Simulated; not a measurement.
# Run report: GeH3Cl3O, molecular dynamics (part 1 of 3)

GeH3Cl3O, computed with RKS B3LYP-D4/def2-SVP.

It belongs to a series of runs on one base structure; here: dynamics from the highest image of the converged band. Figures and captions count atoms from 1; the log counts them from 0 in places.

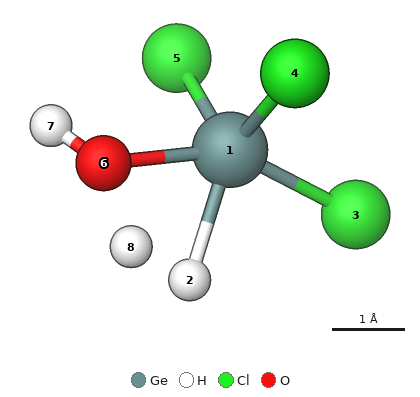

The input geometry (ball-and-stick view, seen at a tilt; atoms are numbered from 1 in the order of the input). Sticks mark near contacts. Bond lengths as drawn: Cl–Ge 2.16 to 2.19 Å, Ge–H 1.90 Å, Ge–O 1.96 Å and H–O 0.97 Å.

Key numbers:

| quantity | value |
| --- | --- |
| outcome | finished |
| mean temperature over the second half | 2272 K |
| trajectory | 200 steps, 100 fs |
| ensemble | nve |
| temperature in the input | 300.0 K |
| time step | 0.5 fs |
| potential energy (last step) | −96167.0890 eV |
| mean-field energy (last step) | −96166.7632 eV |
| largest force (length of the vector) (last step) | 3.370 eV/Å |
| hardware | 4 threads of Arm Neoverse V2, 24 GiB of memory available, shared host |
| wall time | 5.3 min (CPU time 19 min) |
| peak memory | 0.31 GiB |

Notes:

So short a trajectory is not equilibrated.

The input:
```yaml
crystal:
  periodic: [false, false, false]
  atoms:
    - { symbol: Ge, position_ang: [-0.316414, 0.027898, -0.162778] }
    - { symbol: H, position_ang: [0.067078, 0.065725, 1.698173] }
    - { symbol: Cl, position_ang: [1.868346, -0.001974, -0.334165] }
    - { symbol: Cl, position_ang: [-0.82246, 1.801689, -1.277153] }
    - { symbol: Cl, position_ang: [-0.83371, -1.837788, -1.152191] }
    - { symbol: O, position_ang: [-1.929983, 0.030407, 0.944914] }
    - { symbol: H, position_ang: [-2.585579, -0.670151, 0.778601] }
    - { symbol: H, position_ang: [-0.912577, -0.045506, 1.721798] }
basis:
  gaussian: { orbitals: def2-SVP }
hamiltonian:
  xc: b3lyp
  dispersion: d4
md:
  timestep: 0.5
  n_steps: 200
  ensemble: nve
  temperature: 300.0
  initial_velocities: maxwell_boltzmann
  seed: 6523
```

Launched with:
```bash
dft run input.yaml --threads 4 --pin off --max-ram 5120MiB --backend cpu --events-out ev --progress --plain --runs-dir out
```

The program's output:
```
Engine: dft, aarch64-unknown-linux-gnu
Functional definition: B3LYP
  parameter a0 = 0.2
  parameter ax = 0.72
  parameter ac = 0.81
  exchange = (1 - a0 - ax)*slater_x + ax*b88_x + a0*exact_x
  correlation = (1 - ac)*vwn_rpa_c + ac*lyp_c
1150 factors; integrals over basis functions are off by at most 5.0e-4 eV
mean field evaluation 1: about -96160.2098 eV, gradient 5.4e1 eV
mean field evaluation 2: about -96140.6740 eV, gradient 1.1e2 eV
mean field evaluation 4: about -96165.1732 eV, gradient 6.6e0 eV
mean field evaluation 8: about -96165.2667 eV, gradient 2.5e-1 eV
mean field evaluation 16: about -96165.2669 eV, gradient 3.1e-5 eV
mean field -96165.26689694 eV, -3534.0083753033 hartree, gradient 3.0e-5 eV, S^2 0.000000; 0 other end points of the search recorded, 0 dependent functions left out
the calculation of the forces begins
reference -96165.26714109 eV, -3534.0083842757 hartree; 47, 47 occupied and 68, 68 virtual orbitals, 1150 factors
md step     0: t =     0.00 fs  T =   300.0 K  F+E_penalty+E_count = -96165.71517383 eV  E_kin = 0.232668 eV  conserved = -96165.48250583 eV  (29 SCF iters)
these checks for a lower state are left out or cut short: starts, cluster_reference, orbital_swaps, neighbouring_geometries, increment
1150 factors; integrals over basis functions are off by at most 5.0e-4 eV
mean field -96165.26107485 eV, -3534.0081613456 hartree, gradient 7.9e-5 eV, S^2 0.000000; 0 other end points of the search recorded, 0 dependent functions left out
the calculation of the forces begins
reference -96165.26131914 eV, -3534.0081703233 hartree; 47, 47 occupied and 68, 68 virtual orbitals, 1150 factors
md step     1: t =     0.50 fs  T =   295.8 K  F+E_penalty+E_count = -96165.71188253 eV  E_kin = 0.229426 eV  conserved = -96165.48245689 eV  (29 SCF iters, 3 dispersion substeps)
[... from here on the SCF iterations and repeated set-up lines of each step are left out, up to the last step ...]
md step     2: t =     1.00 fs  T =   284.6 K  F+E_penalty+E_count = -96165.70311989 eV  E_kin = 0.220746 eV  conserved = -96165.48237410 eV  (29 SCF iters, 3 dispersion substeps)
md step     3: t =     1.50 fs  T =   268.3 K  F+E_penalty+E_count = -96165.69033901 eV  E_kin = 0.208065 eV  conserved = -96165.48227404 eV  (29 SCF iters, 3 dispersion substeps)
md step     4: t =     2.00 fs  T =   249.0 K  F+E_penalty+E_count = -96165.67528400 eV  E_kin = 0.193118 eV  conserved = -96165.48216561 eV  (28 SCF iters, 3 dispersion substeps)
md step     5: t =     2.50 fs  T =   229.2 K  F+E_penalty+E_count = -96165.65977553 eV  E_kin = 0.177720 eV  conserved = -96165.48205522 eV  (28 SCF iters, 3 dispersion substeps)
md step     6: t =     3.00 fs  T =   211.1 K  F+E_penalty+E_count = -96165.64562930 eV  E_kin = 0.163682 eV  conserved = -96165.48194693 eV  (28 SCF iters, 3 dispersion substeps)
md step     7: t =     3.50 fs  T =   197.0 K  F+E_penalty+E_count = -96165.63461587 eV  E_kin = 0.152772 eV  conserved = -96165.48184434 eV  (28 SCF iters, 3 dispersion substeps)
md step     8: t =     4.00 fs  T =   189.1 K  F+E_penalty+E_count = -96165.62842170 eV  E_kin = 0.146671 eV  conserved = -96165.48175072 eV  (28 SCF iters, 3 dispersion substeps)
md step     9: t =     4.50 fs  T =   189.4 K  F+E_penalty+E_count = -96165.62859942 eV  E_kin = 0.146929 eV  conserved = -96165.48167057 eV  (29 SCF iters, 3 dispersion substeps)
md step    10: t =     5.00 fs  T =   199.7 K  F+E_penalty+E_count = -96165.63649399 eV  E_kin = 0.154883 eV  conserved = -96165.48161061 eV  (28 SCF iters, 3 dispersion substeps)
md step    11: t =     5.50 fs  T =   221.2 K  F+E_penalty+E_count = -96165.65313451 eV  E_kin = 0.171550 eV  conserved = -96165.48158418 eV  (27 SCF iters, 3 dispersion substeps)
md step    12: t =     6.00 fs  T =   254.6 K  F+E_penalty+E_count = -96165.67905608 eV  E_kin = 0.197441 eV  conserved = -96165.48161527 eV  (27 SCF iters, 3 dispersion substeps)
md step    13: t =     6.50 fs  T =   299.4 K  F+E_penalty+E_count = -96165.71398790 eV  E_kin = 0.232240 eV  conserved = -96165.48174829 eV  (27 SCF iters, 3 dispersion substeps)
md step    14: t =     7.00 fs  T =   353.6 K  F+E_penalty+E_count = -96165.75629426 eV  E_kin = 0.274242 eV  conserved = -96165.48205222 eV  (27 SCF iters, 3 dispersion substeps)
md step    15: t =     7.50 fs  T =   412.0 K  F+E_penalty+E_count = -96165.80211141 eV  E_kin = 0.319503 eV  conserved = -96165.48260874 eV  (27 SCF iters, 3 dispersion substeps)
md step    16: t =     8.00 fs  T =   465.4 K  F+E_penalty+E_count = -96165.84440798 eV  E_kin = 0.360962 eV  conserved = -96165.48344579 eV  (27 SCF iters, 3 dispersion substeps)
md step    17: t =     8.50 fs  T =   501.1 K  F+E_penalty+E_count = -96165.87299820 eV  E_kin = 0.388621 eV  conserved = -96165.48437766 eV  (27 SCF iters, 3 dispersion substeps)
md step    18: t =     9.00 fs  T =   506.7 K  F+E_penalty+E_count = -96165.87777093 eV  E_kin = 0.392949 eV  conserved = -96165.48482240 eV  (26 SCF iters, 3 dispersion substeps)
md step    19: t =     9.50 fs  T =   481.5 K  F+E_penalty+E_count = -96165.85735090 eV  E_kin = 0.373407 eV  conserved = -96165.48394409 eV  (26 SCF iters, 3 dispersion substeps)
md step    20: t =    10.00 fs  T =   449.2 K  F+E_penalty+E_count = -96165.83005159 eV  E_kin = 0.348414 eV  conserved = -96165.48163750 eV  (27 SCF iters, 3 dispersion substeps)
md step    21: t =    10.50 fs  T =   455.5 K  F+E_penalty+E_count = -96165.83287742 eV  E_kin = 0.353252 eV  conserved = -96165.47962540 eV  (26 SCF iters, 3 dispersion substeps)
md step    22: t =    11.00 fs  T =   535.6 K  F+E_penalty+E_count = -96165.89560303 eV  E_kin = 0.415388 eV  conserved = -96165.48021500 eV  (26 SCF iters, 3 dispersion substeps)
md step    23: t =    11.50 fs  T =   678.2 K  F+E_penalty+E_count = -96166.00921490 eV  E_kin = 0.525979 eV  conserved = -96165.48323570 eV  (26 SCF iters, 3 dispersion substeps)
md step    24: t =    12.00 fs  T =   828.6 K  F+E_penalty+E_count = -96166.12877864 eV  E_kin = 0.642607 eV  conserved = -96165.48617146 eV  (26 SCF iters, 3 dispersion substeps)
md step    25: t =    12.50 fs  T =   930.3 K  F+E_penalty+E_count = -96166.20878698 eV  E_kin = 0.721510 eV  conserved = -96165.48727657 eV  (26 SCF iters, 3 dispersion substeps)
md step    26: t =    13.00 fs  T =   958.1 K  F+E_penalty+E_count = -96166.22977397 eV  E_kin = 0.743082 eV  conserved = -96165.48669206 eV  (27 SCF iters, 3 dispersion substeps)
md step    27: t =    13.50 fs  T =   919.6 K  F+E_penalty+E_count = -96166.19852171 eV  E_kin = 0.713220 eV  conserved = -96165.48530141 eV  (27 SCF iters, 3 dispersion substeps)
md step    28: t =    14.00 fs  T =   840.7 K  F+E_penalty+E_count = -96166.13578493 eV  E_kin = 0.652022 eV  conserved = -96165.48376325 eV  (27 SCF iters, 3 dispersion substeps)
md step    29: t =    14.50 fs  T =   752.4 K  F+E_penalty+E_count = -96166.06589769 eV  E_kin = 0.583528 eV  conserved = -96165.48236966 eV  (27 SCF iters, 3 dispersion substeps)
md step    30: t =    15.00 fs  T =   683.7 K  F+E_penalty+E_count = -96166.01147635 eV  E_kin = 0.530233 eV  conserved = -96165.48124286 eV  (27 SCF iters, 3 dispersion substeps)
md step    31: t =    15.50 fs  T =   658.0 K  F+E_penalty+E_count = -96165.99083261 eV  E_kin = 0.510311 eV  conserved = -96165.48052147 eV  (27 SCF iters, 3 dispersion substeps)
md step    32: t =    16.00 fs  T =   689.9 K  F+E_penalty+E_count = -96166.01549512 eV  E_kin = 0.535082 eV  conserved = -96165.48041353 eV  (27 SCF iters, 3 dispersion substeps)
md step    33: t =    16.50 fs  T =   781.2 K  F+E_penalty+E_count = -96166.08699505 eV  E_kin = 0.605865 eV  conserved = -96165.48113049 eV  (27 SCF iters, 3 dispersion substeps)
md step    34: t =    17.00 fs  T =   917.0 K  F+E_penalty+E_count = -96166.19389978 eV  E_kin = 0.711159 eV  conserved = -96165.48274049 eV  (26 SCF iters, 3 dispersion substeps)
md step    35: t =    17.50 fs  T =  1065.5 K  F+E_penalty+E_count = -96166.31134570 eV  E_kin = 0.826372 eV  conserved = -96165.48497369 eV  (27 SCF iters, 3 dispersion substeps)
md step    36: t =    18.00 fs  T =  1185.0 K  F+E_penalty+E_count = -96166.40603391 eV  E_kin = 0.919033 eV  conserved = -96165.48700094 eV  (27 SCF iters, 3 dispersion substeps)
md step    37: t =    18.50 fs  T =  1240.7 K  F+E_penalty+E_count = -96166.44965046 eV  E_kin = 0.962231 eV  conserved = -96165.48741971 eV  (27 SCF iters, 3 dispersion substeps)
md step    38: t =    19.00 fs  T =  1230.6 K  F+E_penalty+E_count = -96166.43958276 eV  E_kin = 0.954421 eV  conserved = -96165.48516140 eV  (26 SCF iters, 3 dispersion substeps)
md step    39: t =    19.50 fs  T =  1200.0 K  F+E_penalty+E_count = -96166.41211419 eV  E_kin = 0.930654 eV  conserved = -96165.48146038 eV  (26 SCF iters, 3 dispersion substeps)
md step    40: t =    20.00 fs  T =  1214.3 K  F+E_penalty+E_count = -96166.42168870 eV  E_kin = 0.941762 eV  conserved = -96165.47992719 eV  (26 SCF iters, 3 dispersion substeps)
md step    41: t =    20.50 fs  T =  1299.3 K  F+E_penalty+E_count = -96166.48991322 eV  E_kin = 1.007695 eV  conserved = -96165.48221809 eV  (27 SCF iters, 3 dispersion substeps)
md step    42: t =    21.00 fs  T =  1415.0 K  F+E_penalty+E_count = -96166.58308073 eV  E_kin = 1.097452 eV  conserved = -96165.48562874 eV  (26 SCF iters, 3 dispersion substeps)
md step    43: t =    21.50 fs  T =  1498.0 K  F+E_penalty+E_count = -96166.64890333 eV  E_kin = 1.161803 eV  conserved = -96165.48709984 eV  (26 SCF iters, 3 dispersion substeps)
md step    44: t =    22.00 fs  T =  1514.7 K  F+E_penalty+E_count = -96166.66104585 eV  E_kin = 1.174728 eV  conserved = -96165.48631768 eV  (26 SCF iters, 3 dispersion substeps)
md step    45: t =    22.50 fs  T =  1473.2 K  F+E_penalty+E_count = -96166.62707639 eV  E_kin = 1.142559 eV  conserved = -96165.48451763 eV  (26 SCF iters, 3 dispersion substeps)
md step    46: t =    23.00 fs  T =  1404.6 K  F+E_penalty+E_count = -96166.57208189 eV  E_kin = 1.089327 eV  conserved = -96165.48275457 eV  (27 SCF iters, 3 dispersion substeps)
md step    47: t =    23.50 fs  T =  1342.3 K  F+E_penalty+E_count = -96166.52252355 eV  E_kin = 1.041051 eV  conserved = -96165.48147254 eV  (27 SCF iters, 3 dispersion substeps)
md step    48: t =    24.00 fs  T =  1312.2 K  F+E_penalty+E_count = -96166.49843935 eV  E_kin = 1.017696 eV  conserved = -96165.48074377 eV  (27 SCF iters, 3 dispersion substeps)
md step    49: t =    24.50 fs  T =  1329.3 K  F+E_penalty+E_count = -96166.51148283 eV  E_kin = 1.030947 eV  conserved = -96165.48053624 eV  (27 SCF iters, 3 dispersion substeps)
md step    50: t =    25.00 fs  T =  1397.8 K  F+E_penalty+E_count = -96166.56496320 eV  E_kin = 1.084112 eV  conserved = -96165.48085163 eV  (27 SCF iters, 3 dispersion substeps)
md step    51: t =    25.50 fs  T =  1511.1 K  F+E_penalty+E_count = -96166.65373553 eV  E_kin = 1.171987 eV  conserved = -96165.48174819 eV  (26 SCF iters, 3 dispersion substeps)
md step    52: t =    26.00 fs  T =  1650.8 K  F+E_penalty+E_count = -96166.76356046 eV  E_kin = 1.280298 eV  conserved = -96165.48326250 eV  (26 SCF iters, 3 dispersion substeps)
md step    53: t =    26.50 fs  T =  1787.1 K  F+E_penalty+E_count = -96166.87121735 eV  E_kin = 1.386020 eV  conserved = -96165.48519740 eV  (26 SCF iters, 3 dispersion substeps)
md step    54: t =    27.00 fs  T =  1884.9 K  F+E_penalty+E_count = -96166.94862288 eV  E_kin = 1.461830 eV  conserved = -96165.48679268 eV  (26 SCF iters, 3 dispersion substeps)
md step    55: t =    27.50 fs  T =  1919.5 K  F+E_penalty+E_count = -96166.97535190 eV  E_kin = 1.488697 eV  conserved = -96165.48665539 eV  (26 SCF iters, 3 dispersion substeps)
md step    56: t =    28.00 fs  T =  1901.8 K  F+E_penalty+E_count = -96166.95882342 eV  E_kin = 1.474931 eV  conserved = -96165.48389211 eV  (26 SCF iters, 3 dispersion substeps)
md step    57: t =    28.50 fs  T =  1887.3 K  F+E_penalty+E_count = -96166.94404898 eV  E_kin = 1.463729 eV  conserved = -96165.48031962 eV  (27 SCF iters, 3 dispersion substeps)
md step    58: t =    29.00 fs  T =  1939.8 K  F+E_penalty+E_count = -96166.98426280 eV  E_kin = 1.504412 eV  conserved = -96165.47985048 eV  (26 SCF iters, 3 dispersion substeps)
md step    59: t =    29.50 fs  T =  2066.8 K  F+E_penalty+E_count = -96167.08619565 eV  E_kin = 1.602902 eV  conserved = -96165.48329373 eV  (26 SCF iters, 3 dispersion substeps)
md step    60: t =    30.00 fs  T =  2207.8 K  F+E_penalty+E_count = -96167.19931056 eV  E_kin = 1.712279 eV  conserved = -96165.48703160 eV  (26 SCF iters, 3 dispersion substeps)
md step    61: t =    30.50 fs  T =  2291.8 K  F+E_penalty+E_count = -96167.26558802 eV  E_kin = 1.777405 eV  conserved = -96165.48818322 eV  (26 SCF iters, 3 dispersion substeps)
md step    62: t =    31.00 fs  T =  2289.8 K  F+E_penalty+E_count = -96167.26289190 eV  E_kin = 1.775912 eV  conserved = -96165.48698002 eV  (28 SCF iters, 3 dispersion substeps)
md step    63: t =    31.50 fs  T =  2218.5 K  F+E_penalty+E_count = -96167.20543852 eV  E_kin = 1.720587 eV  conserved = -96165.48485162 eV  (26 SCF iters, 3 dispersion substeps)
md step    64: t =    32.00 fs  T =  2116.1 K  F+E_penalty+E_count = -96167.12396242 eV  E_kin = 1.641167 eV  conserved = -96165.48279567 eV  (26 SCF iters, 3 dispersion substeps)
md step    65: t =    32.50 fs  T =  2022.6 K  F+E_penalty+E_count = -96167.04984930 eV  E_kin = 1.568617 eV  conserved = -96165.48123233 eV  (26 SCF iters, 3 dispersion substeps)
md step    66: t =    33.00 fs  T =  1969.1 K  F+E_penalty+E_count = -96167.00751511 eV  E_kin = 1.527176 eV  conserved = -96165.48033908 eV  (26 SCF iters, 3 dispersion substeps)
md step    67: t =    33.50 fs  T =  1973.7 K  F+E_penalty+E_count = -96167.01097631 eV  E_kin = 1.530744 eV  conserved = -96165.48023251 eV  (26 SCF iters, 3 dispersion substeps)
md step    68: t =    34.00 fs  T =  2038.4 K  F+E_penalty+E_count = -96167.06183900 eV  E_kin = 1.580870 eV  conserved = -96165.48096941 eV  (26 SCF iters, 3 dispersion substeps)
md step    69: t =    34.50 fs  T =  2148.1 K  F+E_penalty+E_count = -96167.14847398 eV  E_kin = 1.665977 eV  conserved = -96165.48249696 eV  (26 SCF iters, 3 dispersion substeps)
md step    70: t =    35.00 fs  T =  2272.6 K  F+E_penalty+E_count = -96167.24709894 eV  E_kin = 1.762505 eV  conserved = -96165.48459414 eV  (26 SCF iters, 3 dispersion substeps)
md step    71: t =    35.50 fs  T =  2371.4 K  F+E_penalty+E_count = -96167.32584714 eV  E_kin = 1.839125 eV  conserved = -96165.48672174 eV  (26 SCF iters, 3 dispersion substeps)
md step    72: t =    36.00 fs  T =  2406.2 K  F+E_penalty+E_count = -96167.35400444 eV  E_kin = 1.866170 eV  conserved = -96165.48783437 eV  (26 SCF iters, 3 dispersion substeps)
md step    73: t =    36.50 fs  T =  2361.8 K  F+E_penalty+E_count = -96167.31836999 eV  E_kin = 1.831706 eV  conserved = -96165.48666389 eV  (26 SCF iters, 3 dispersion substeps)
md step    74: t =    37.00 fs  T =  2266.2 K  F+E_penalty+E_count = -96167.24073906 eV  E_kin = 1.757536 eV  conserved = -96165.48320352 eV  (26 SCF iters, 3 dispersion substeps)
md step    75: t =    37.50 fs  T =  2185.0 K  F+E_penalty+E_count = -96167.17474584 eV  E_kin = 1.694621 eV  conserved = -96165.48012463 eV  (26 SCF iters, 3 dispersion substeps)
md step    76: t =    38.00 fs  T =  2173.2 K  F+E_penalty+E_count = -96167.16591253 eV  E_kin = 1.685449 eV  conserved = -96165.48046319 eV  (26 SCF iters, 3 dispersion substeps)
md step    77: t =    38.50 fs  T =  2225.7 K  F+E_penalty+E_count = -96167.20957827 eV  E_kin = 1.726144 eV  conserved = -96165.48343426 eV  (26 SCF iters, 3 dispersion substeps)
md step    78: t =    39.00 fs  T =  2289.4 K  F+E_penalty+E_count = -96167.26130989 eV  E_kin = 1.775561 eV  conserved = -96165.48574873 eV  (26 SCF iters, 3 dispersion substeps)
md step    79: t =    39.50 fs  T =  2317.2 K  F+E_penalty+E_count = -96167.28304682 eV  E_kin = 1.797131 eV  conserved = -96165.48591592 eV  (26 SCF iters, 3 dispersion substeps)
md step    80: t =    40.00 fs  T =  2298.6 K  F+E_penalty+E_count = -96167.26739037 eV  E_kin = 1.782699 eV  conserved = -96165.48469155 eV  (26 SCF iters, 3 dispersion substeps)
md step    81: t =    40.50 fs  T =  2251.5 K  F+E_penalty+E_count = -96167.22941070 eV  E_kin = 1.746201 eV  conserved = -96165.48320982 eV  (26 SCF iters, 3 dispersion substeps)
md step    82: t =    41.00 fs  T =  2202.6 K  F+E_penalty+E_count = -96167.19027902 eV  E_kin = 1.708239 eV  conserved = -96165.48203996 eV  (26 SCF iters, 3 dispersion substeps)
md step    83: t =    41.50 fs  T =  2174.5 K  F+E_penalty+E_count = -96167.16777397 eV  E_kin = 1.686471 eV  conserved = -96165.48130280 eV  (27 SCF iters, 3 dispersion substeps)
md step    84: t =    42.00 fs  T =  2182.3 K  F+E_penalty+E_count = -96167.17347933 eV  E_kin = 1.692488 eV  conserved = -96165.48099119 eV  (28 SCF iters, 3 dispersion substeps)
md step    85: t =    42.50 fs  T =  2232.2 K  F+E_penalty+E_count = -96167.21233316 eV  E_kin = 1.731197 eV  conserved = -96165.48113608 eV  (27 SCF iters, 3 dispersion substeps)
md step    86: t =    43.00 fs  T =  2321.0 K  F+E_penalty+E_count = -96167.28194343 eV  E_kin = 1.800113 eV  conserved = -96165.48183058 eV  (26 SCF iters, 3 dispersion substeps)
md step    87: t =    43.50 fs  T =  2434.5 K  F+E_penalty+E_count = -96167.37127055 eV  E_kin = 1.888115 eV  conserved = -96165.48315598 eV  (29 SCF iters, 3 dispersion substeps)
md step    88: t =    44.00 fs  T =  2546.3 K  F+E_penalty+E_count = -96167.45980874 eV  E_kin = 1.974778 eV  conserved = -96165.48503025 eV  (29 SCF iters, 3 dispersion substeps)
md step    89: t =    44.50 fs  T =  2621.1 K  F+E_penalty+E_count = -96167.51975665 eV  E_kin = 2.032828 eV  conserved = -96165.48692895 eV  (26 SCF iters, 3 dispersion substeps)
md step    90: t =    45.00 fs  T =  2626.9 K  F+E_penalty+E_count = -96167.52502309 eV  E_kin = 2.037329 eV  conserved = -96165.48769418 eV  (26 SCF iters, 3 dispersion substeps)
md step    91: t =    45.50 fs  T =  2556.6 K  F+E_penalty+E_count = -96167.46883382 eV  E_kin = 1.982762 eV  conserved = -96165.48607164 eV  (29 SCF iters, 3 dispersion substeps)
md step    92: t =    46.00 fs  T =  2446.9 K  F+E_penalty+E_count = -96167.38022998 eV  E_kin = 1.897726 eV  conserved = -96165.48250445 eV  (26 SCF iters, 3 dispersion substeps)
md step    93: t =    46.50 fs  T =  2365.0 K  F+E_penalty+E_count = -96167.31429213 eV  E_kin = 1.834234 eV  conserved = -96165.48005863 eV  (26 SCF iters, 3 dispersion substeps)
md step    94: t =    47.00 fs  T =  2355.1 K  F+E_penalty+E_count = -96167.30758872 eV  E_kin = 1.826491 eV  conserved = -96165.48109820 eV  (27 SCF iters, 3 dispersion substeps)
md step    95: t =    47.50 fs  T =  2400.7 K  F+E_penalty+E_count = -96167.34575655 eV  E_kin = 1.861879 eV  conserved = -96165.48387713 eV  (26 SCF iters, 3 dispersion substeps)
md step    96: t =    48.00 fs  T =  2451.8 K  F+E_penalty+E_count = -96167.38690329 eV  E_kin = 1.901501 eV  conserved = -96165.48540224 eV  (26 SCF iters, 3 dispersion substeps)
md step    97: t =    48.50 fs  T =  2474.6 K  F+E_penalty+E_count = -96167.40431998 eV  E_kin = 1.919215 eV  conserved = -96165.48510461 eV  (26 SCF iters, 3 dispersion substeps)
md step    98: t =    49.00 fs  T =  2467.7 K  F+E_penalty+E_count = -96167.39791777 eV  E_kin = 1.913816 eV  conserved = -96165.48410153 eV  (26 SCF iters, 3 dispersion substeps)
md step    99: t =    49.50 fs  T =  2445.8 K  F+E_penalty+E_count = -96167.38012424 eV  E_kin = 1.896859 eV  conserved = -96165.48326519 eV  (26 SCF iters, 3 dispersion substeps)
```
